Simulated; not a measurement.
**A MoS2/WS2 heterostructure: alignment and tunnelling**

Is the second crystal in MoS2/WS2 a barrier for electrons, for holes, or both? The lead is MoS2 3R layers and the layer set into it WS2 3R layers, on a common net of side 3.17 Å (+0.0 % and +0.0 % against typed lattice constants near PBE's). Layer spacings come from each crystal relaxed along the normal on that net, and the joins take the mean spacing. The first steps treat the bulk crystals alone. r2SCAN has lattice constants of its own, so the true strain differs.

Main program and level: unnamed code; r2SCAN+D3(BJ) DFT, plane waves, PAW files, in the first sound run; inputs show where later runs differ.

## (1) The starting structure

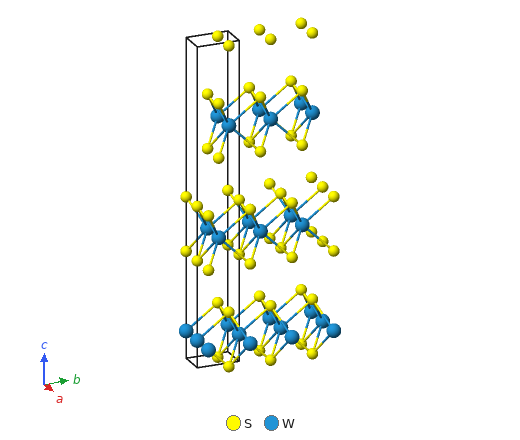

Start, viewed slightly off an axis; sulfur yellow, tungsten blue. 2×3×1 cells are drawn. Bonds to atoms that aren't drawn are left out. Some periodic images of atoms are drawn too.

## (2) Relaxing along the normal, crystal WS2 3R layers

The crystal is held to the common net and relaxed along the normal.

The input, input.yaml:

```yaml
crystal:
  lattice:
    - [3.17, 0.0, 0.0]
    - [-1.585, 2.74530053, 0.0]
    - [0.0, 0.0, 18.5]
  atoms:
    - { symbol: S, position: [0.3333333333, 0.6666666667, 0.0] }
    - { symbol: W, position: [0.0, 0.0, 0.0848648649] }
    - { symbol: S, position: [0.3333333333, 0.6666666667, 0.1697297297] }
    - { symbol: S, position: [0.0, 0.0, 0.3333333333] }
    - { symbol: W, position: [0.6666666667, 0.3333333333, 0.4181981982] }
    - { symbol: S, position: [0.0, 0.0, 0.5030630631] }
    - { symbol: S, position: [0.6666666667, 0.3333333333, 0.6666666667] }
    - { symbol: W, position: [0.3333333333, 0.6666666667, 0.7515315315] }
    - { symbol: S, position: [0.6666666667, 0.3333333333, 0.8363963964] }
kpoints:
  mp_grid: { grid: [8, 8, 2] }
scf:
  occupations: { method: fixed }
  max_iter: 120
hamiltonian:
  xc: r2scan
  dispersion: d3bj
output: {}
relax:
  f_tol: 0.01
  max_steps: 40
  cell: { fix: [a, b, angles] }
```

The run is started by

```console
dft run input.yaml --threads 4 --pin off --max-ram 10240MiB --backend cpu --events-out ev --progress --plain --runs-dir out
```

Numbers of over 12 decimals in the logs are rounded to 6 here.

The program printed:

```text
Warning: the engine holds no damping parameters fitted to this dispersion correction and functional, so the run takes those fitted to r2scan beside the three-body term, which d3bj leaves out (hamiltonian.dispersion, under Limitations)
Engine: dft, x86_64-unknown-linux-gnu
Pseudopotentials: kind: paw
Pseudopotential: S, paw, valence charge 6, recommended cutoff 500 eV (meta_gga), S.paw
Pseudopotential: W, paw, valence charge 14, recommended cutoff 500 eV (meta_gga), W.paw
Functional definition: r2SCAN
  parameter k0 = 0.174
  parameter k1 = 0.065
  parameter a1 = 4.9479
  exchange = r2scan_x(k0 = k0, k1 = k1, a1 = a1)
  correlation = r2scan_c
Crystal: 9 atoms, lattice volume = 160.998 Å³
Basis set: ecut = 500 eV, 4069 PW (Γ), exchange–correlation on 96×96×540 points (64 copies of the dense FFT grid, shifted against one another)
Bands: 48, of which v1, the nominal top of the filled ones, is band 39 counted from 1 (38 counted from 0)
Symmetry: 18 space group operations
Space group: R3m (ITA 160), of the structure as read, at distance tolerance 5.4e-5 Å
k-points: 20 of 128 (time reversal used)
Non-local potential: S, projectors of the file, l = 0: 2, l = 1: 2, l = 2: 2
Non-local potential: W, projectors of the file, l = 0: 3, l = 1: 2, l = 2: 2, l = 3: 1
PAW form: soft (Blöchl's): semilocal exchange-correlation on the pseudo side does not see the compensation charge
PAW frozen core: S, regenerated for the run's functional (the file was generated under x = pbe(κ = 0.804, μ = 0.219515), c = pbe(β = 0.066725))
PAW frozen core: W, regenerated for the run's functional (the file was generated under x = pbe(κ = 0.804, μ = 0.219515), c = pbe(β = 0.066725))
PAW one-centre angular grid: S, 302 points (default); XC on 160 Gauss nodes
PAW one-centre angular grid: W, 590 points (default); XC on 160 Gauss nodes
Initial density: superposition of atomic densities (neutral atoms: chi_scale 0, normalization atom), corrected by the library's trained network
Initial wavefunctions: pseudopotential atomic-orbital guess
Functional: x = r2scan, c = r2scan; τ floored in thin density (d = 2e-4 eV/Å³)
SCF iter   1: F=—  HF=-36636.472139 eV  |F-HF|=—  |Δ(HF+E_count)|=         —  Δρ=7.89e-3  dr2=6.14e-2  dr2_τ=2.44e-1  ethr=1.77e-3  ⟨swp⟩=5.0  Hψ=3601  notcnv=0  defer=100
preconditioner: auto → Resta (q_TF=auto, 2.418 Å⁻¹)  ε∞=6.9  [insulator: Δε(μ)=1.244 eV  Ē_g=8.839 eV  n_scr=44 (ndim 8)  ℏωp=21.5 eV  f_vac=0.015  ε∞_Penn≈6.9]
SCF iter   2: F=—  HF=-36636.681119 eV  |F-HF|=—  |Δ(HF+E_count)|=   2.09e-1  Δρ=4.69e-3  dr2=2.43e-2  dr2_τ=2.80e-3  ethr=7.87e-5  ⟨swp⟩=2.3  Hψ=1721  notcnv=0  defer=130
SCF iter   3: F=—  HF=-36636.688208 eV  |F-HF|=—  |Δ(HF+E_count)|=   7.09e-3  Δρ=2.63e-3  dr2=5.40e-3  dr2_τ=5.37e-4  ethr=3.11e-5  ⟨swp⟩=2.2  Hψ=1242  notcnv=0  defer=133
SCF iter   4: F=—  HF=-36636.693192 eV  |F-HF|=—  |Δ(HF+E_count)|=   4.98e-3  Δρ=2.43e-4  dr2=1.26e-4  dr2_τ=7.36e-6  ethr=6.93e-6  ⟨swp⟩=2.2  Hψ=1497  notcnv=0  defer=133
SCF iter   5: F=—  HF=-36636.693234 eV  |F-HF|=—  |Δ(HF+E_count)|=   4.22e-5  Δρ=6.95e-5  dr2=1.26e-5  dr2_τ=4.27e-7  ethr=1.62e-7  ⟨swp⟩=2.1  Hψ=1518  notcnv=0  defer=116
SCF iter   6: F=—  HF=-36636.693357 eV  |F-HF|=—  |Δ(HF+E_count)|=   1.23e-4  Δρ=1.34e-5  dr2=5.80e-7  dr2_τ=3.94e-8  ethr=1.62e-8  ⟨swp⟩=2.0  Hψ=1391  notcnv=0  defer=58
SCF iter   7: F=-36636.693358 eV  HF=-36636.693358 eV  |F-HF|=3.80e-9  |Δ(HF+E_count)|=   1.83e-7  Δρ=3.01e-6  dr2=1.54e-8  dr2_τ=1.82e-9  ethr=1.28e-10  ⟨swp⟩=5.0  Hψ=3648  notcnv=0
SCF 1 converged in 7 iterations: F = -36636.693358 eV  dr2 = 1.54e-8
  greatest PAW one-centre occupation: 0.999 electrons in one spin orbital (limit 2), on the W atom at site 7 (counted from 0), in its partial waves of l = 0
relax step   1: F+E_penalty+E_count = -36636.69335769 eV  Δ(F+E_penalty+E_count) = +0.000e0 eV  max|allowed force component| = 2.475e-1 eV/Å  Δτ_max = 0.0000 Å  P = -1.113 GPa  Ω = 160.998 Å³  fix = [a, b, alpha, beta, gamma]  reactions: a -0.748, b -0.748 GPa  (7 SCF iters, dr2 threshold 1.00e-7 eV, accepted)
Crystal: 9 atoms, lattice volume = 163.024 Å³
Basis set: ecut = 500 eV, 4095 PW (Γ), exchange–correlation on 96×96×540 points (64 copies of the dense FFT grid, shifted against one another)
Initial density: handed on by an earlier stage of this run
Initial wavefunctions: those handed on with the density
iter 1 solved again at ethr=1.14e-5 eV; its pass at ethr=3.10e-3 eV (dr2=8.92e-3 eV) is discarded
SCF iter   1: F=—  HF=-36636.646954 eV  |F-HF|=—  |Δ(HF+E_count)|=         —  Δρ=2.82e-3  dr2=9.01e-3  dr2_τ=4.05e-2  ethr=1.14e-5  ⟨swp⟩=3.5  Hψ=3869  notcnv=0  defer=60
automatic band count: iteration 1 solves 44 bands in place of 48: the levels show a gap, and the empty bands left out lie too high to hold charge; the band table lists the bands solved (type scf.n_extra_bands for more)
preconditioner: auto → Resta (q_TF=auto, 2.413 Å⁻¹)  ε∞=7.3  [insulator: Δε(μ)=1.318 eV  Ē_g=8.526 eV  n_scr=44 (ndim 8)  ℏωp=21.4 eV  f_vac=0.024  ε∞_Penn≈7.3]
SCF iter   2: F=—  HF=-36636.693654 eV  |F-HF|=—  |Δ(HF+E_count)|=   4.67e-2  Δρ=1.72e-3  dr2=3.19e-3  dr2_τ=1.09e-4  ethr=1.14e-5  ⟨swp⟩=3.0  Hψ=1610  notcnv=0  defer=55
SCF iter   3: F=—  HF=-36636.694005 eV  |F-HF|=—  |Δ(HF+E_count)|=   3.51e-4  Δρ=3.11e-4  dr2=3.24e-4  dr2_τ=3.02e-5  ethr=4.10e-6  ⟨swp⟩=2.4  Hψ=1423  notcnv=0  defer=54
SCF iter   4: F=—  HF=-36636.694157 eV  |F-HF|=—  |Δ(HF+E_count)|=   1.52e-4  Δρ=1.59e-4  dr2=6.39e-5  dr2_τ=1.26e-5  ethr=4.15e-7  ⟨swp⟩=2.1  Hψ=1351  notcnv=0  defer=44
SCF iter   5: F=—  HF=-36636.694160 eV  |F-HF|=—  |Δ(HF+E_count)|=   3.02e-6  Δρ=6.21e-5  dr2=1.18e-5  dr2_τ=4.81e-7  ethr=8.20e-8  ⟨swp⟩=2.0  Hψ=1244  notcnv=0  defer=44
SCF iter   6: F=—  HF=-36636.694163 eV  |F-HF|=—  |Δ(HF+E_count)|=   2.70e-6  Δρ=2.74e-5  dr2=2.32e-6  dr2_τ=2.79e-8  ethr=1.52e-8  ⟨swp⟩=2.2  Hψ=1280  notcnv=0  defer=44
SCF iter   7: F=-36636.694163 eV  HF=-36636.694163 eV  |F-HF|=3.67e-8  |Δ(HF+E_count)|=   3.52e-7  Δρ=6.48e-6  dr2=1.33e-7  dr2_τ=1.29e-9  ethr=1.15e-9  ⟨swp⟩=5.1  Hψ=3470  notcnv=0
SCF 2 converged in 7 iterations: F = -36636.694163 eV  dr2 = 1.33e-7
relax step   2: F+E_penalty+E_count = -36636.69416294 eV  Δ(F+E_penalty+E_count) = -8.053e-4 eV  max|allowed force component| = 2.077e-1 eV/Å  Δτ_max = 0.0384 Å  P = +0.752 GPa  Ω = 163.024 Å³  energy of the carried Pulay correction = -5.557e-4 eV  fix = [a, b, alpha, beta, gamma]  reactions: a +0.451, b +0.451 GPa  (7 SCF iters, dr2 threshold 9.00e-7 eV, accepted)
Crystal: 9 atoms, lattice volume = 161.651 Å³
Basis set: ecut = 500 eV, 4081 PW (Γ), exchange–correlation on 96×96×540 points (64 copies of the dense FFT grid, shifted against one another)
iter 1 solved again at ethr=3.64e-6 eV; its pass at ethr=3.10e-3 eV (dr2=2.84e-3 eV) is discarded
SCF iter   1: F=—  HF=-36636.693886 eV  |F-HF|=—  |Δ(HF+E_count)|=         —  Δρ=1.56e-3  dr2=2.69e-3  dr2_τ=1.45e-2  ethr=3.64e-6  ⟨swp⟩=3.0  Hψ=4011  notcnv=0  defer=59
automatic band count: iteration 1 solves 44 bands in place of 48: the levels show a gap, and the empty bands left out lie too high to hold charge; the band table lists the bands solved (type scf.n_extra_bands for more)
preconditioner: auto → Resta (q_TF=auto, 2.416 Å⁻¹)  ε∞=7.3  [insulator: Δε(μ)=1.285 eV  Ē_g=8.520 eV  n_scr=44 (ndim 8)  ℏωp=21.5 eV  f_vac=0.015  ε∞_Penn≈7.3]
SCF iter   2: F=—  HF=-36636.701451 eV  |F-HF|=—  |Δ(HF+E_count)|=   7.56e-3  Δρ=1.00e-3  dr2=1.05e-3  dr2_τ=2.99e-5  ethr=3.44e-6  ⟨swp⟩=2.7  Hψ=1588  notcnv=0  defer=55
SCF iter   3: F=—  HF=-36636.701640 eV  |F-HF|=—  |Δ(HF+E_count)|=   1.89e-4  Δρ=3.17e-4  dr2=4.32e-4  dr2_τ=4.16e-5  ethr=1.34e-6  ⟨swp⟩=2.4  Hψ=1596  notcnv=0  defer=55
SCF iter   4: F=—  HF=-36636.701714 eV  |F-HF|=—  |Δ(HF+E_count)|=   7.43e-5  Δρ=1.02e-4  dr2=3.17e-5  dr2_τ=2.48e-6  ethr=5.54e-7  ⟨swp⟩=2.0  Hψ=1235  notcnv=0  defer=29
SCF iter   5: F=—  HF=-36636.701717 eV  |F-HF|=—  |Δ(HF+E_count)|=   3.11e-6  Δρ=3.99e-5  dr2=4.34e-6  dr2_τ=1.09e-7  ethr=4.07e-8  ⟨swp⟩=2.1  Hψ=1244  notcnv=0  defer=32
SCF iter   6: F=-36636.701718 eV  HF=-36636.701718 eV  |F-HF|=1.64e-9  |Δ(HF+E_count)|=   7.68e-7  Δρ=7.07e-6  dr2=1.33e-7  dr2_τ=6.71e-9  ethr=1.15e-9  ⟨swp⟩=5.5  Hψ=3581  notcnv=0
SCF 3 converged in 6 iterations: F = -36636.701718 eV  dr2 = 1.33e-7
relax step   3: F+E_penalty+E_count = -36636.70171775 eV  Δ(F+E_penalty+E_count) = -7.555e-3 eV  max|allowed force component| = 3.898e-3 eV/Å  Δτ_max = 0.0215 Å  P = -0.060 GPa  Ω = 161.651 Å³  energy of the carried Pulay correction = -1.798e-4 eV  fix = [a, b, alpha, beta, gamma]  reactions: a -0.082, b -0.082 GPa  (6 SCF iters, dr2 threshold 9.00e-7 eV, accepted)
Basis set: ecut = 500 eV, 4081 PW (Γ), exchange–correlation on 96×96×576 points (64 copies of the dense FFT grid, shifted against one another)
Initial wavefunctions: pseudopotential atomic-orbital guess (no wavefunctions were taken with the density)
iter 1 solved again at ethr=8.77e-8 eV; its pass at ethr=3.10e-3 eV (dr2=6.84e-5 eV) is discarded
SCF iter   1: F=—  HF=-36636.701743 eV  |F-HF|=—  |Δ(HF+E_count)|=         —  Δρ=1.87e-5  dr2=1.51e-7  dr2_τ=1.66e-7  ethr=8.77e-8  ⟨swp⟩=4.0  Hψ=6370  notcnv=0  defer=133
preconditioner: auto → Resta (q_TF=auto, 2.416 Å⁻¹)  ε∞=6.8  [insulator: Δε(μ)=1.282 eV  Ē_g=8.898 eV  n_scr=44 (ndim 8)  ℏωp=21.5 eV  f_vac=0.016  ε∞_Penn≈6.8]
SCF iter   2: F=—  HF=-36636.701865 eV  |F-HF|=—  |Δ(HF+E_count)|=   1.22e-4  Δρ=9.92e-6  dr2=5.73e-8  dr2_τ=4.27e-8  ethr=1.94e-10  ⟨swp⟩=2.8  Hψ=1763  notcnv=0  defer=106
SCF iter   3: F=—  HF=-36636.701866 eV  |F-HF|=—  |Δ(HF+E_count)|=   6.43e-7  Δρ=1.79e-6  dr2=1.44e-8  dr2_τ=1.68e-9  ethr=7.35e-11  ⟨swp⟩=2.0  Hψ=1438  notcnv=0  defer=106
SCF iter   4: F=—  HF=-36636.701866 eV  |F-HF|=—  |Δ(HF+E_count)|=   1.11e-8  Δρ=1.38e-6  dr2=7.31e-10  dr2_τ=9.75e-10  ethr=1.84e-11  ⟨swp⟩=2.0  Hψ=1257  notcnv=0  defer=106
SCF iter   5: F=-36636.701866 eV  HF=-36636.701866 eV  |F-HF|=4.37e-11  |Δ(HF+E_count)|=   1.40e-8  Δρ=1.65e-7  dr2=2.64e-11  dr2_τ=9.17e-12  ethr=1.00e-12  ⟨swp⟩=4.0  Hψ=4040  notcnv=0
SCF 4 converged in 5 iterations: F = -36636.701866 eV  dr2 = 2.64e-11
relax step   4: F+E_penalty+E_count = -36636.70186553 eV  Δ(F+E_penalty+E_count) = -1.478e-4 eV  max|allowed force component| = 3.872e-3 eV/Å  Δτ_max = 0.0000 Å  P = -0.060 GPa  Ω = 161.651 Å³  fix = [a, b, alpha, beta, gamma]  reactions: a -0.081, b -0.081 GPa  stress off target by 1.65e-2 GPa on what of the cell is left free  SCF on the basis re-selected at this cell (its energy is not comparable with the rows above)  (5 SCF iters)
basis re-selected at this cell: Δ(F+E_penalty+E_count) = -1.478e-4 eV, ΔP = +0.001 GPa vs the last step (what re-selecting the basis moved, of the pressure what is left beyond the Pulay correction that the steps carried, after the strain that the cell walked since its last selection, with what the two solves' SCF thresholds leave and, on support functions, any second-order correction that the steps lacked; it is no measure of the basis error at this ecutwfc). The dense FFT grid was sized anew with the basis: this SCF ran on 24×24×144 points, the steps before it on 24×24×135, so part of this shift can come from that change (see relax.cell in the input reference). [rest of the remark cut]
SCF converged after 5 iterations
Free energy (F): -36636.701866 eV
Harris-Foulkes:  -36636.701866 eV  (|F-HF|=4.37e-11)
Internal energy: -36636.701866 eV  (E = F + TS)
E sigma→0 (E₀):  -36636.701866 eV
Fermi energy:    11.446866 eV
--- Per-component energies (eV) ---
  E_band       = -636.757950
  E_kinetic    = 2001.950546
  E_local      = -5352.448829  (includes V_loc(G=0)·N_el)
  E_nonlocal   = 173.454725
  E_hartree    = 2127.750392
  E_xc         = -1300.881059
  E_vxc        = -1351.087643  (∫ρ·V_xc dr)
  E_paw        = -29436.697507  (= ΣΔE_a)
  E_vpaw       = -430.874806  (= ΣTr[D̂ρ^β])
  E_aug_tail   = -0.000141  (compensation charges beyond the density's cutoff)
  E_vtau       = 66.747109  (kinetic-family band-sum trace: ∫τ·v_τ [+ j·A + Jᵃ·Aᵃ] dr)
  E_ewald      = -4845.603773
  E_disp       = -1.803773  (pairwise vdW)
  E_core_change = -2.422447  (= ΣΔE_core)
  E_smearing   = -0.000000  (= −TS)
  E_closure    = 0.000000  (closes the sum)
  Σ components = -36636.701866   (vs F -36636.701866, Δ=0.00e0)
--- Forces (eV/Å), atoms counted from 1 ---
  atom   1  S     -0.00000000     0.00000000     0.00387182
  atom   2  W      0.00000000    -0.00000000    -0.00073195
  atom   3  S      0.00000000     0.00000000    -0.00314115
  atom   4  S     -0.00000000     0.00000000     0.00387182
  atom   5  W     -0.00000000    -0.00000000    -0.00073195
  atom   6  S     -0.00000000     0.00000000    -0.00314115
  atom   7  S     -0.00000000     0.00000000     0.00387182
  atom   8  W      0.00000000    -0.00000000    -0.00073195
  atom   9  S     -0.00000000     0.00000000    -0.00314115
  max |Σ_I F_I| component: 3.85e-6 eV/Å
--- Stress (GPa, compression-positive) ---
       -0.081183       0.000000      -0.000000
       -0.000000      -0.081183       0.000000
        0.000000       0.000000      -0.016503
  P = ⅓ Tr σ = -0.0596 GPa (-0.596 kbar)
--- Relaxed structure (3 steps of the walk, 3 accepted, 1 SCFs on fresh bases) ---
  F+E_penalty+E_count = -36636.70186553 eV   max|allowed force component| = 3.872e-3 eV/Å   (the final SCF, on the basis selected at the relaxed cell)
  cell:  # Å, volume = 161.6507 Å³
    - [3.170000, 0, 0]
    - [-1.585000, 2.745301, 0]
    - [0, 0, 18.574987]
  atoms:
    - { symbol: S, position: [0.333333, 0.666667, 0.000913687] }
    - { symbol: W, position: [0, 0, 0.084852] }
    - { symbol: S, position: [0.333333, 0.666667, 0.168829] }
    - { symbol: S, position: [0, 0, 0.334247] }
    - { symbol: W, position: [0.666667, 0.333333, 0.418186] }
    - { symbol: S, position: [0, 0, 0.502162] }
    - { symbol: S, position: [0.666667, 0.333333, 0.667580] }
    - { symbol: W, position: [0.333333, 0.666667, 0.751519] }
    - { symbol: S, position: [0.666667, 0.333333, 0.835495] }
```

Wall time 7.8 s (4 threads of AMD EPYC 9R45, shared host); peak memory 0.89 GiB.

Relaxation path:

| step | energy less that of the first step (eV) | largest force component (eV/Å) | pressure (GPa) | volume (Å³) |
| --- | --- | --- | --- | --- |
| 1 | 0.0000 | 0.2475 | -1.11 | 161.00 |
| 2 | -0.0008 | 0.2077 | 0.75 | 163.02 |
| 3 | -0.0084 | 0.0039 | -0.06 | 161.65 |
| 4* | -0.0085 | 0.0039 | -0.06 | 161.65 |

Relaxation steps marked * repeat the geometry before them on a plane-wave basis chosen anew for their cell, so energy and pressure can jump there.

The run keeps the 18 symmetry operations that it works with, so distortions that break them were not tested.

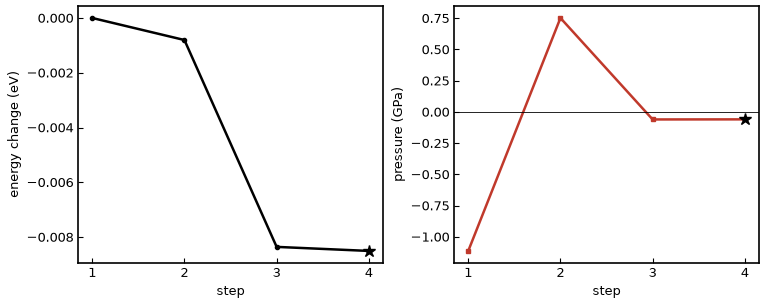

Energy and pressure along the relaxation. Stars mark steps on a basis chosen anew.

| conventional cell, symmetrised | before | after | change |
| --- | --- | --- | --- |
| a (Å) | 3.170 | 3.170 | +0.0 % |
| b (Å) | 3.170 | 3.170 | +0.0 % |
| c (Å) | 18.500 | 18.575 | +0.4 % |
| volume (Å³/atom) | 17.89 | 17.96 | +0.4 % |

The atoms that moved most (Å, as changes of fractional coordinates times the final cell):

| atom | dx | dy | dz | length |
| --- | --- | --- | --- | --- |
| S4 | 0.000 | 0.000 | 0.017 | 0.017 |
| S1 | 0.000 | 0.000 | 0.017 | 0.017 |
| S7 | 0.000 | 0.000 | 0.017 | 0.017 |
| S9 | 0.000 | 0.000 | -0.017 | 0.017 |
| S3 | 0.000 | 0.000 | -0.017 | 0.017 |
| S6 | 0.000 | 0.000 | -0.017 | 0.017 |

Final coordinates:

```cif
data_structure
_symmetry_space_group_name_H-M 'P 1'
_symmetry_Int_Tables_number 1
_cell_length_a 3.1700
_cell_length_b 3.1700
_cell_length_c 18.5750
_cell_angle_alpha 90.000
_cell_angle_beta 90.000
_cell_angle_gamma 120.000
_cell_volume 161.65
loop_
_atom_site_label
_atom_site_type_symbol
_atom_site_fract_x
_atom_site_fract_y
_atom_site_fract_z
_atom_site_occupancy
S1 S 0.33333 0.66667 0.00091 1
W2 W 0.00000 0.00000 0.08485 1
S3 S 0.33333 0.66667 0.16883 1
S4 S 0.00000 0.00000 0.33425 1
W5 W 0.66667 0.33333 0.41819 1
S6 S 0.00000 0.00000 0.50216 1
S7 S 0.66667 0.33333 0.66758 1
W8 W 0.33333 0.66667 0.75152 1
S9 S 0.66667 0.33333 0.83550 1
```

Numbers from this step:

| Property | Result |
| --- | --- |
| free energy | -36636.7019 eV |
| Fermi energy | 11.45 eV |
| pressure | -0.05962 GPa |

The relaxation ends with a largest force component of 0.0039 eV/Å.

(Part 1 of 5 ends here.)

[Logs are printed without paths, hosts, clocks, repeated set-up lines and the standing remarks that a program may print on its own settings, such as how far it seeks lower states.]

[Hosts, paths, dates, database ids (printed as entryN), source tags and the programs' standing remarks are cut or masked in the printed files.]
